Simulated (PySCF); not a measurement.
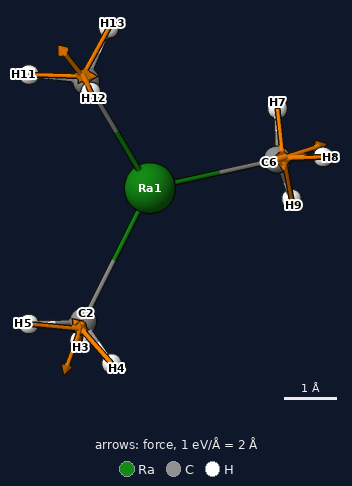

Starting geometry of C$_{3}$H$_{9}$Ra (charge −1) with the computed forces as orange arrows. Style: ball-and-stick. Shown at a tilt.

The start is a saddle point found before, displaced along its imaginary mode.

The calculation used RKS PBE0, Ra CRENBL with ECP78, C def2-SVP, H def2-SVP; non-relativistic Hamiltonian with scalar-relativistic core potentials; density fitting in PySCF. (symmetry kept (C3))

> Is this structure relaxed? If not, where do the atoms go?

It isn't relaxed: the largest force vector, on H atoms, is 0.70 eV/Å. The final displacements have little in common with the starting forces (cosine between the two patterns 0.12). The largest move after the best rigid fit is that of the Ra atom, 0.68 Å. By element the largest moves are Ra 0.68 Å, H 0.29 Å, C 0.11 Å. Some distances before and after: C–H 1.139 → 1.116 Å, C–Ra 2.934 → 2.912 Å. Among the angles between lasting bonds that change: C–Ra–C 120.0° → 114.6°. Over 18 geometry steps the energy falls by 2.05 kcal/mol. The largest force component goes from 0.63 to 0.013 eV/Å. The forces were under the threshold at step 2 (counted from 0), but the run went on from there.

Limits of the set-up: the basis has no diffuse functions, which an anion needs.

Run time: the PySCF run behind this (13 atoms in its input) took 1.7 min on 2 threads of Arm Neoverse V1. The host was shared with other jobs, which can slow a run.
